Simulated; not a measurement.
# Run report: TiH2ClO2F2, molecular dynamics (part 1 of 3)

The run: molecular dynamics of TiH2ClO2F2, multiplicity 2. Method and program: UKS PBE/def2-SVP.

It belongs to a series of runs on one base structure; here: dynamics from the highest image of the converged band. Figures and captions count atoms from 1; the log counts them from 0 in places.

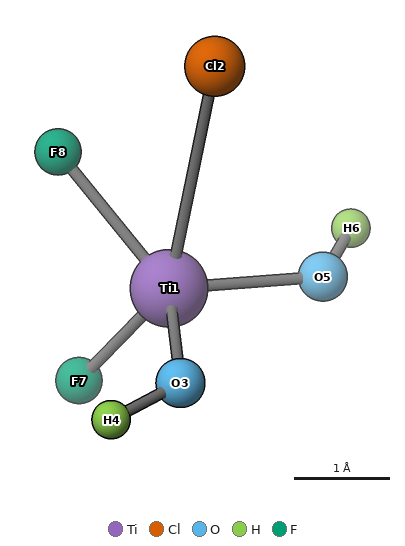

The starting structure (ball-and-stick view, seen at a tilt; atoms are numbered from 1 in the order of the input). Sticks mark near contacts. Bond lengths as drawn: Cl–Ti 2.78 Å, F–Ti 1.76 to 1.85 Å, H–O 0.97 to 0.98 Å and O–Ti 1.78 Å.

## Input file
```yaml
crystal:
  periodic: [false, false, false]
  atoms:
    - { symbol: Ti, position_ang: [0.023505, -0.201262, 0.294811] }
    - { symbol: Cl, position_ang: [-0.217052, 1.146573, 2.719382] }
    - { symbol: O, position_ang: [1.664191, 0.444797, 0.033454] }
    - { symbol: H, position_ang: [2.513086, -0.016755, 0.16393] }
    - { symbol: O, position_ang: [-1.149332, 0.920597, -0.439555] }
    - { symbol: H, position_ang: [-2.123462, 0.896807, -0.431225] }
    - { symbol: F, position_ang: [-0.045231, -1.65878, -0.688938] }
    - { symbol: F, position_ang: [-0.356503, -1.074679, 1.882241] }
magnetization:
  spin_polarized: true
  initial_magnetization: 1
basis:
  gaussian: { orbitals: def2-SVP }
hamiltonian:
  xc: pbe
md:
  timestep: 0.5
  n_steps: 200
  ensemble: nve
  temperature: 100.0
  initial_velocities: maxwell_boltzmann
  seed: 4341
```

Run as:
```bash
dft run input.yaml --threads 4 --pin off --max-ram 5120MiB --backend cpu --events-out ev --progress --plain --runs-dir out
```

## What the program printed
```
Engine: dft, aarch64-unknown-linux-gnu
Functional definition: PBE
  parameter kappa = 0.804
  parameter beta = 0.06672455060314922
  exchange = pbe_x(kappa = kappa, mu = beta*pi^2/3)
  correlation = pbe_c(beta = beta)
1273 factors; their error is unknown
mean field evaluation 1: about -45153.4827 eV, gradient 6.7e1 eV
mean field evaluation 2: about -44664.4417 eV, gradient 3.2e2 eV
mean field evaluation 4: about -45153.9341 eV, gradient 6.3e1 eV
mean field evaluation 8: about -45169.2946 eV, gradient 1.4e0 eV
mean field evaluation 16: about -45169.2550 eV, gradient 2.4e-3 eV
mean field evaluation 32: about -45169.2274 eV, gradient 2.4e0 eV
mean field -45169.25496126 eV, -1659.9395030056 hartree, gradient 2.6e-5 eV, S^2 0.751946; 6 other end points of the search recorded, 0 dependent functions left out
the calculation of the forces begins
reference -45169.25506468 eV, -1659.9395068061 hartree; 38, 37 occupied and 77, 78 virtual orbitals, 1273 factors
md step     0: t =     0.00 fs  T =   100.0 K  F+E_penalty+E_count = -45169.25496126 eV  E_kin = 0.077556 eV  conserved = -45169.17740526 eV  (131 SCF iters)
these checks for a lower state are left out or cut short: starts, cluster_reference, orbital_swaps, neighbouring_geometries, increment
1273 factors; their error is unknown
mean field -45169.25415979 eV, -1659.9394735523 hartree, gradient 1.3e-5 eV, S^2 0.751947; 0 other end points of the search recorded, 0 dependent functions left out
the calculation of the forces begins
reference -45169.25426325 eV, -1659.9394773543 hartree; 38, 37 occupied and 77, 78 virtual orbitals, 1273 factors
md step     1: t =     0.50 fs  T =    99.0 K  F+E_penalty+E_count = -45169.25415979 eV  E_kin = 0.076772 eV  conserved = -45169.17738753 eV  (38 SCF iters)
[... from here on the SCF iterations and repeated set-up lines of each step are left out, up to the last step ...]
md step     2: t =     1.00 fs  T =    96.5 K  F+E_penalty+E_count = -45169.25219406 eV  E_kin = 0.074850 eV  conserved = -45169.17734413 eV  (38 SCF iters)
md step     3: t =     1.50 fs  T =    93.4 K  F+E_penalty+E_count = -45169.24973516 eV  E_kin = 0.072440 eV  conserved = -45169.17729561 eV  (39 SCF iters)
md step     4: t =     2.00 fs  T =    90.6 K  F+E_penalty+E_count = -45169.24752796 eV  E_kin = 0.070260 eV  conserved = -45169.17726776 eV  (39 SCF iters)
md step     5: t =     2.50 fs  T =    88.6 K  F+E_penalty+E_count = -45169.24600515 eV  E_kin = 0.068731 eV  conserved = -45169.17727417 eV  (33 SCF iters)
md step     6: t =     3.00 fs  T =    87.4 K  F+E_penalty+E_count = -45169.24506864 eV  E_kin = 0.067758 eV  conserved = -45169.17731096 eV  (33 SCF iters)
md step     7: t =     3.50 fs  T =    86.1 K  F+E_penalty+E_count = -45169.24415802 eV  E_kin = 0.066801 eV  conserved = -45169.17735677 eV  (39 SCF iters)
md step     8: t =     4.00 fs  T =    84.1 K  F+E_penalty+E_count = -45169.24257361 eV  E_kin = 0.065187 eV  conserved = -45169.17738658 eV  (39 SCF iters)
md step     9: t =     4.50 fs  T =    80.6 K  F+E_penalty+E_count = -45169.23985996 eV  E_kin = 0.062475 eV  conserved = -45169.17738509 eV  (39 SCF iters)
md step    10: t =     5.00 fs  T =    75.7 K  F+E_penalty+E_count = -45169.23604412 eV  E_kin = 0.058691 eV  conserved = -45169.17735324 eV  (39 SCF iters)
md step    11: t =     5.50 fs  T =    70.0 K  F+E_penalty+E_count = -45169.23162473 eV  E_kin = 0.054319 eV  conserved = -45169.17730583 eV  (33 SCF iters)
md step    12: t =     6.00 fs  T =    64.6 K  F+E_penalty+E_count = -45169.22734449 eV  E_kin = 0.050081 eV  conserved = -45169.17726334 eV  (33 SCF iters)
md step    13: t =     6.50 fs  T =    60.1 K  F+E_penalty+E_count = -45169.22387049 eV  E_kin = 0.046628 eV  conserved = -45169.17724288 eV  (33 SCF iters)
md step    14: t =     7.00 fs  T =    57.1 K  F+E_penalty+E_count = -45169.22152417 eV  E_kin = 0.044272 eV  conserved = -45169.17725184 eV  (32 SCF iters)
md step    15: t =     7.50 fs  T =    55.3 K  F+E_penalty+E_count = -45169.22016547 eV  E_kin = 0.042880 eV  conserved = -45169.17728513 eV  (32 SCF iters)
md step    16: t =     8.00 fs  T =    54.1 K  F+E_penalty+E_count = -45169.21927281 eV  E_kin = 0.041946 eV  conserved = -45169.17732717 eV  (32 SCF iters)
md step    17: t =     8.50 fs  T =    52.6 K  F+E_penalty+E_count = -45169.21818915 eV  E_kin = 0.040831 eV  conserved = -45169.17735765 eV  (39 SCF iters)
md step    18: t =     9.00 fs  T =    50.4 K  F+E_penalty+E_count = -45169.21644009 eV  E_kin = 0.039080 eV  conserved = -45169.17736021 eV  (39 SCF iters)
md step    19: t =     9.50 fs  T =    47.3 K  F+E_penalty+E_count = -45169.21398612 eV  E_kin = 0.036655 eV  conserved = -45169.17733109 eV  (38 SCF iters)
md step    20: t =    10.00 fs  T =    43.8 K  F+E_penalty+E_count = -45169.21127736 eV  E_kin = 0.033995 eV  conserved = -45169.17728285 eV  (33 SCF iters)
md step    21: t =    10.50 fs  T =    41.0 K  F+E_penalty+E_count = -45169.20905622 eV  E_kin = 0.031817 eV  conserved = -45169.17723963 eV  (33 SCF iters)
md step    22: t =    11.00 fs  T =    39.7 K  F+E_penalty+E_count = -45169.20798585 eV  E_kin = 0.030761 eV  conserved = -45169.17722449 eV  (33 SCF iters)
md step    23: t =    11.50 fs  T =    40.0 K  F+E_penalty+E_count = -45169.20829814 eV  E_kin = 0.031052 eV  conserved = -45169.17724589 eV  (32 SCF iters)
md step    24: t =    12.00 fs  T =    41.7 K  F+E_penalty+E_count = -45169.20966507 eV  E_kin = 0.032373 eV  conserved = -45169.17729246 eV  (33 SCF iters)
md step    25: t =    12.50 fs  T =    43.9 K  F+E_penalty+E_count = -45169.21137128 eV  E_kin = 0.034031 eV  conserved = -45169.17733994 eV  (33 SCF iters)
md step    26: t =    13.00 fs  T =    45.5 K  F+E_penalty+E_count = -45169.21268430 eV  E_kin = 0.035319 eV  conserved = -45169.17736525 eV  (33 SCF iters)
md step    27: t =    13.50 fs  T =    46.2 K  F+E_penalty+E_count = -45169.21321054 eV  E_kin = 0.035852 eV  conserved = -45169.17735828 eV  (33 SCF iters)
md step    28: t =    14.00 fs  T =    46.1 K  F+E_penalty+E_count = -45169.21305457 eV  E_kin = 0.035729 eV  conserved = -45169.17732532 eV  (34 SCF iters)
md step    29: t =    14.50 fs  T =    45.7 K  F+E_penalty+E_count = -45169.21272602 eV  E_kin = 0.035442 eV  conserved = -45169.17728402 eV  (34 SCF iters)
md step    30: t =    15.00 fs  T =    45.9 K  F+E_penalty+E_count = -45169.21286703 eV  E_kin = 0.035613 eV  conserved = -45169.17725439 eV  (33 SCF iters)
md step    31: t =    15.50 fs  T =    47.3 K  F+E_penalty+E_count = -45169.21393926 eV  E_kin = 0.036689 eV  conserved = -45169.17725039 eV  (34 SCF iters)
md step    32: t =    16.00 fs  T =    49.9 K  F+E_penalty+E_count = -45169.21600377 eV  E_kin = 0.038729 eV  conserved = -45169.17727480 eV  (34 SCF iters)
md step    33: t =    16.50 fs  T =    53.3 K  F+E_penalty+E_count = -45169.21867715 eV  E_kin = 0.041359 eV  conserved = -45169.17731831 eV  (33 SCF iters)
md step    34: t =    17.00 fs  T =    56.6 K  F+E_penalty+E_count = -45169.22127855 eV  E_kin = 0.043916 eV  conserved = -45169.17736289 eV  (35 SCF iters)
md step    35: t =    17.50 fs  T =    59.0 K  F+E_penalty+E_count = -45169.22311330 eV  E_kin = 0.045724 eV  conserved = -45169.17738880 eV  (34 SCF iters)
md step    36: t =    18.00 fs  T =    59.8 K  F+E_penalty+E_count = -45169.22378020 eV  E_kin = 0.046397 eV  conserved = -45169.17738353 eV  (35 SCF iters)
md step    37: t =    18.50 fs  T =    59.3 K  F+E_penalty+E_count = -45169.22336349 eV  E_kin = 0.046014 eV  conserved = -45169.17734917 eV  (35 SCF iters)
md step    38: t =    19.00 fs  T =    58.1 K  F+E_penalty+E_count = -45169.22239899 eV  E_kin = 0.045097 eV  conserved = -45169.17730238 eV  (34 SCF iters)
md step    39: t =    19.50 fs  T =    57.2 K  F+E_penalty+E_count = -45169.22160827 eV  E_kin = 0.044340 eV  conserved = -45169.17726811 eV  (35 SCF iters)
md step    40: t =    20.00 fs  T =    57.1 K  F+E_penalty+E_count = -45169.22151802 eV  E_kin = 0.044253 eV  conserved = -45169.17726537 eV  (34 SCF iters)
md step    41: t =    20.50 fs  T =    57.9 K  F+E_penalty+E_count = -45169.22217276 eV  E_kin = 0.044877 eV  conserved = -45169.17729542 eV  (34 SCF iters)
md step    42: t =    21.00 fs  T =    59.0 K  F+E_penalty+E_count = -45169.22311043 eV  E_kin = 0.045768 eV  conserved = -45169.17734206 eV  (35 SCF iters)
md step    43: t =    21.50 fs  T =    59.6 K  F+E_penalty+E_count = -45169.22361170 eV  E_kin = 0.046232 eV  conserved = -45169.17738004 eV  (36 SCF iters)
md step    44: t =    22.00 fs  T =    58.9 K  F+E_penalty+E_count = -45169.22308116 eV  E_kin = 0.045690 eV  conserved = -45169.17739118 eV  (36 SCF iters)
md step    45: t =    22.50 fs  T =    56.7 K  F+E_penalty+E_count = -45169.22134117 eV  E_kin = 0.043971 eV  conserved = -45169.17737064 eV  (36 SCF iters)
md step    46: t =    23.00 fs  T =    53.4 K  F+E_penalty+E_count = -45169.21870568 eV  E_kin = 0.041377 eV  conserved = -45169.17732909 eV  (36 SCF iters)
md step    47: t =    23.50 fs  T =    49.7 K  F+E_penalty+E_count = -45169.21581789 eV  E_kin = 0.038532 eV  conserved = -45169.17728548 eV  (35 SCF iters)
md step    48: t =    24.00 fs  T =    46.5 K  F+E_penalty+E_count = -45169.21335536 eV  E_kin = 0.036097 eV  conserved = -45169.17725844 eV  (33 SCF iters)
md step    49: t =    24.50 fs  T =    44.5 K  F+E_penalty+E_count = -45169.21174032 eV  E_kin = 0.034482 eV  conserved = -45169.17725827 eV  (34 SCF iters)
md step    50: t =    25.00 fs  T =    43.4 K  F+E_penalty+E_count = -45169.21097509 eV  E_kin = 0.033691 eV  conserved = -45169.17728393 eV  (34 SCF iters)
md step    51: t =    25.50 fs  T =    43.0 K  F+E_penalty+E_count = -45169.21065930 eV  E_kin = 0.033336 eV  conserved = -45169.17732320 eV  (36 SCF iters)
md step    52: t =    26.00 fs  T =    42.3 K  F+E_penalty+E_count = -45169.21018172 eV  E_kin = 0.032824 eV  conserved = -45169.17735749 eV  (36 SCF iters)
md step    53: t =    26.50 fs  T =    40.8 K  F+E_penalty+E_count = -45169.20901214 eV  E_kin = 0.031643 eV  conserved = -45169.17736920 eV  (36 SCF iters)
md step    54: t =    27.00 fs  T =    38.2 K  F+E_penalty+E_count = -45169.20697312 eV  E_kin = 0.029623 eV  conserved = -45169.17735049 eV  (36 SCF iters)
md step    55: t =    27.50 fs  T =    34.9 K  F+E_penalty+E_count = -45169.20435986 eV  E_kin = 0.027052 eV  conserved = -45169.17730799 eV  (36 SCF iters)
md step    56: t =    28.00 fs  T =    31.7 K  F+E_penalty+E_count = -45169.20183181 eV  E_kin = 0.024570 eV  conserved = -45169.17726169 eV  (35 SCF iters)
md step    57: t =    28.50 fs  T =    29.5 K  F+E_penalty+E_count = -45169.20010408 eV  E_kin = 0.022869 eV  conserved = -45169.17723494 eV  (34 SCF iters)
md step    58: t =    29.00 fs  T =    28.8 K  F+E_penalty+E_count = -45169.19958973 eV  E_kin = 0.022348 eV  conserved = -45169.17724150 eV  (35 SCF iters)
md step    59: t =    29.50 fs  T =    29.5 K  F+E_penalty+E_count = -45169.20019020 eV  E_kin = 0.022913 eV  conserved = -45169.17727734 eV  (35 SCF iters)
md step    60: t =    30.00 fs  T =    31.0 K  F+E_penalty+E_count = -45169.20135749 eV  E_kin = 0.024035 eV  conserved = -45169.17732293 eV  (35 SCF iters)
md step    61: t =    30.50 fs  T =    32.3 K  F+E_penalty+E_count = -45169.20239259 eV  E_kin = 0.025038 eV  conserved = -45169.17735456 eV  (35 SCF iters)
md step    62: t =    31.00 fs  T =    32.8 K  F+E_penalty+E_count = -45169.20280836 eV  E_kin = 0.025451 eV  conserved = -45169.17735742 eV  (35 SCF iters)
md step    63: t =    31.50 fs  T =    32.5 K  F+E_penalty+E_count = -45169.20256151 eV  E_kin = 0.025230 eV  conserved = -45169.17733176 eV  (35 SCF iters)
md step    64: t =    32.00 fs  T =    31.9 K  F+E_penalty+E_count = -45169.20205178 eV  E_kin = 0.024761 eV  conserved = -45169.17729112 eV  (35 SCF iters)
md step    65: t =    32.50 fs  T =    31.8 K  F+E_penalty+E_count = -45169.20191373 eV  E_kin = 0.024659 eV  conserved = -45169.17725471 eV  (35 SCF iters)
md step    66: t =    33.00 fs  T =    32.9 K  F+E_penalty+E_count = -45169.20271704 eV  E_kin = 0.025478 eV  conserved = -45169.17723881 eV  (34 SCF iters)
md step    67: t =    33.50 fs  T =    35.4 K  F+E_penalty+E_count = -45169.20471009 eV  E_kin = 0.027460 eV  conserved = -45169.17725051 eV  (34 SCF iters)
md step    68: t =    34.00 fs  T =    39.2 K  F+E_penalty+E_count = -45169.20770750 eV  E_kin = 0.030422 eV  conserved = -45169.17728528 eV  (35 SCF iters)
md step    69: t =    34.50 fs  T =    43.6 K  F+E_penalty+E_count = -45169.21116081 eV  E_kin = 0.033832 eV  conserved = -45169.17732881 eV  (35 SCF iters)
md step    70: t =    35.00 fs  T =    47.7 K  F+E_penalty+E_count = -45169.21438410 eV  E_kin = 0.037022 eV  conserved = -45169.17736238 eV  (39 SCF iters)
md step    71: t =    35.50 fs  T =    50.9 K  F+E_penalty+E_count = -45169.21684736 eV  E_kin = 0.039477 eV  conserved = -45169.17737076 eV  (39 SCF iters)
md step    72: t =    36.00 fs  T =    52.9 K  F+E_penalty+E_count = -45169.21841286 eV  E_kin = 0.041063 eV  conserved = -45169.17734986 eV  (157 SCF iters)
md step    73: t =    36.50 fs  T =    54.3 K  F+E_penalty+E_count = -45169.21939640 eV  E_kin = 0.042086 eV  conserved = -45169.17731022 eV  (39 SCF iters)
md step    74: t =    37.00 fs  T =    55.6 K  F+E_penalty+E_count = -45169.22040280 eV  E_kin = 0.043130 eV  conserved = -45169.17727310 eV  (39 SCF iters)
md step    75: t =    37.50 fs  T =    57.7 K  F+E_penalty+E_count = -45169.22199874 eV  E_kin = 0.044739 eV  conserved = -45169.17725969 eV  (39 SCF iters)
md step    76: t =    38.00 fs  T =    60.7 K  F+E_penalty+E_count = -45169.22438973 eV  E_kin = 0.047111 eV  conserved = -45169.17727893 eV  (39 SCF iters)
md step    77: t =    38.50 fs  T =    64.4 K  F+E_penalty+E_count = -45169.22728438 eV  E_kin = 0.049963 eV  conserved = -45169.17732183 eV  (39 SCF iters)
md step    78: t =    39.00 fs  T =    67.9 K  F+E_penalty+E_count = -45169.23002963 eV  E_kin = 0.052663 eV  conserved = -45169.17736704 eV  (39 SCF iters)
md step    79: t =    39.50 fs  T =    70.3 K  F+E_penalty+E_count = -45169.23193787 eV  E_kin = 0.054546 eV  conserved = -45169.17739222 eV  (39 SCF iters)
md step    80: t =    40.00 fs  T =    71.2 K  F+E_penalty+E_count = -45169.23262434 eV  E_kin = 0.055237 eV  conserved = -45169.17738737 eV  (39 SCF iters)
md step    81: t =    40.50 fs  T =    70.7 K  F+E_penalty+E_count = -45169.23217270 eV  E_kin = 0.054816 eV  conserved = -45169.17735662 eV  (39 SCF iters)
md step    82: t =    41.00 fs  T =    69.3 K  F+E_penalty+E_count = -45169.23106990 eV  E_kin = 0.053754 eV  conserved = -45169.17731557 eV  (39 SCF iters)
md step    83: t =    41.50 fs  T =    67.9 K  F+E_penalty+E_count = -45169.22996157 eV  E_kin = 0.052678 eV  conserved = -45169.17728334 eV  (39 SCF iters)
md step    84: t =    42.00 fs  T =    67.2 K  F+E_penalty+E_count = -45169.22935463 eV  E_kin = 0.052080 eV  conserved = -45169.17727437 eV  (34 SCF iters)
md step    85: t =    42.50 fs  T =    67.2 K  F+E_penalty+E_count = -45169.22939466 eV  E_kin = 0.052103 eV  conserved = -45169.17729163 eV  (35 SCF iters)
md step    86: t =    43.00 fs  T =    67.7 K  F+E_penalty+E_count = -45169.22980813 eV  E_kin = 0.052480 eV  conserved = -45169.17732789 eV  (39 SCF iters)
md step    87: t =    43.50 fs  T =    67.9 K  F+E_penalty+E_count = -45169.23002148 eV  E_kin = 0.052655 eV  conserved = -45169.17736697 eV  (39 SCF iters)
md step    88: t =    44.00 fs  T =    67.1 K  F+E_penalty+E_count = -45169.22941776 eV  E_kin = 0.052028 eV  conserved = -45169.17739024 eV  (39 SCF iters)
md step    89: t =    44.50 fs  T =    64.8 K  F+E_penalty+E_count = -45169.22762784 eV  E_kin = 0.050243 eV  conserved = -45169.17738497 eV  (39 SCF iters)
md step    90: t =    45.00 fs  T =    61.1 K  F+E_penalty+E_count = -45169.22472784 eV  E_kin = 0.047377 eV  conserved = -45169.17735115 eV  (39 SCF iters)
md step    91: t =    45.50 fs  T =    56.6 K  F+E_penalty+E_count = -45169.22123652 eV  E_kin = 0.043933 eV  conserved = -45169.17730329 eV  (39 SCF iters)
md step    92: t =    46.00 fs  T =    52.4 K  F+E_penalty+E_count = -45169.21788907 eV  E_kin = 0.040625 eV  conserved = -45169.17726415 eV  (35 SCF iters)
md step    93: t =    46.50 fs  T =    49.0 K  F+E_penalty+E_count = -45169.21528515 eV  E_kin = 0.038032 eV  conserved = -45169.17725348 eV  (33 SCF iters)
md step    94: t =    47.00 fs  T =    46.8 K  F+E_penalty+E_count = -45169.21359279 eV  E_kin = 0.036318 eV  conserved = -45169.17727524 eV  (34 SCF iters)
md step    95: t =    47.50 fs  T =    45.3 K  F+E_penalty+E_count = -45169.21248330 eV  E_kin = 0.035167 eV  conserved = -45169.17731665 eV  (33 SCF iters)
md step    96: t =    48.00 fs  T =    43.8 K  F+E_penalty+E_count = -45169.21133113 eV  E_kin = 0.033977 eV  conserved = -45169.17735368 eV  (34 SCF iters)
md step    97: t =    48.50 fs  T =    41.5 K  F+E_penalty+E_count = -45169.20956959 eV  E_kin = 0.032203 eV  conserved = -45169.17736706 eV  (35 SCF iters)
md step    98: t =    49.00 fs  T =    38.2 K  F+E_penalty+E_count = -45169.20699395 eV  E_kin = 0.029644 eV  conserved = -45169.17735022 eV  (34 SCF iters)
md step    99: t =    49.50 fs  T =    34.2 K  F+E_penalty+E_count = -45169.20386590 eV  E_kin = 0.026554 eV  conserved = -45169.17731162 eV  (35 SCF iters)
md step   100: t =    50.00 fs  T =    30.3 K  F+E_penalty+E_count = -45169.20078597 eV  E_kin = 0.023517 eV  conserved = -45169.17726907 eV  (34 SCF iters)
md step   101: t =    50.50 fs  T =    27.3 K  F+E_penalty+E_count = -45169.19841786 eV  E_kin = 0.021177 eV  conserved = -45169.17724107 eV  (33 SCF iters)
md step   102: t =    51.00 fs  T =    25.7 K  F+E_penalty+E_count = -45169.19719901 eV  E_kin = 0.019960 eV  conserved = -45169.17723922 eV  (33 SCF iters)
md step   103: t =    51.50 fs  T =    25.7 K  F+E_penalty+E_count = -45169.19715796 eV  E_kin = 0.019894 eV  conserved = -45169.17726405 eV  (33 SCF iters)
md step   104: t =    52.00 fs  T =    26.6 K  F+E_penalty+E_count = -45169.19790663 eV  E_kin = 0.020602 eV  conserved = -45169.17730484 eV  (34 SCF iters)
md step   105: t =    52.50 fs  T =    27.7 K  F+E_penalty+E_count = -45169.19880945 eV  E_kin = 0.021466 eV  conserved = -45169.17734358 eV  (34 SCF iters)
md step   106: t =    53.00 fs  T =    28.2 K  F+E_penalty+E_count = -45169.19926615 eV  E_kin = 0.021905 eV  conserved = -45169.17736163 eV  (34 SCF iters)
```

Time and hardware: the PBE/def2-SVP dynamics run behind this (8 atoms in its input) took 7.1 min on 4 threads of Arm Neoverse V2, with a peak memory of 0.26 GiB. The host was shared with other jobs. The program was a development build.
